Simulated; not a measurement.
```xyz
8

C    -0.9138   -0.2722    0.5505
W     0.8282    0.2565   -0.4979
O     2.0737   -0.5998    0.2752
O     0.6112   -0.3943   -2.0509
F     1.0703    2.1007   -0.4873
H    -0.8304    0.0635    1.5885
H    -1.0588   -1.3544    0.5439
H    -1.7805    0.1999    0.0781
```

Geometry: PBE0-D4/def2-TZVP; core potentials replace the inner electrons of W.

Level of theory: RKS PBE0-D4/def2-TZVPP.

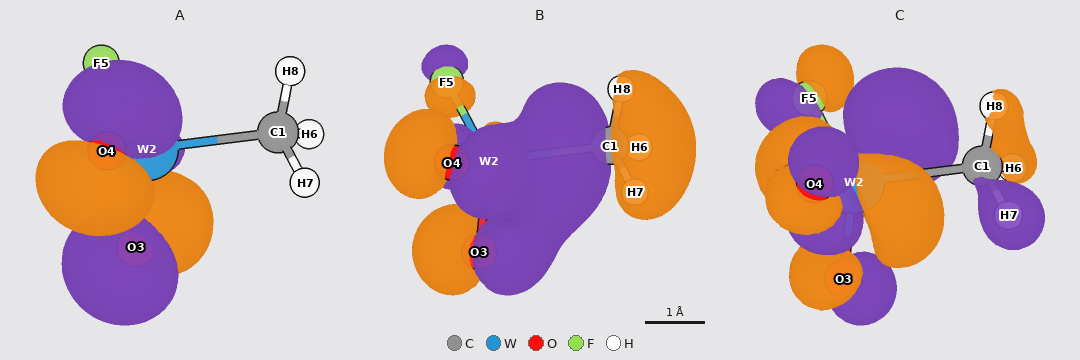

CH3FO2W (SMILES [CH3][W](=[O])(=[O])[F]). Three frontier orbitals at ±0.1 Å⁻³ᐟ² (orange and purple are the two phases), in no order.

Order the three orbitals by energy and name them.

Answer. B is the HOMO−1 (−9.66 eV). By Hirshfeld shares it lies mainly on C1 (about 30 %), W2 (about 20 %), O3 (about 20 %) and O4 (about 20 %). A is the HOMO (−9.26 eV). By Hirshfeld shares it lies mainly on O4 (about 45 %) and O3 (about 45 %); largely a combination of lone pairs on O4 and O3. C is the LUMO (−2.45 eV). It lies mainly on W2 (about 65 %), F5 (about 10 %), O4 (about 10 %), O3 (about 10 %) and C1 (about 5 %).

What is the HOMO–LUMO gap?

Answer. 6.81 eV between the orbital energies.

Cost: the PBE0-D4/def2-TZVPP single point behind this (8 atoms in its input) took 1.7 s of wall time on 4 threads of Intel Xeon Platinum 8488C. Launch command: `dft run in.yaml --threads 4 --pin off --events-out ev --progress --plain --max-ram 10444MiB`. The host was shared, so the time is rough. The program was a development build.
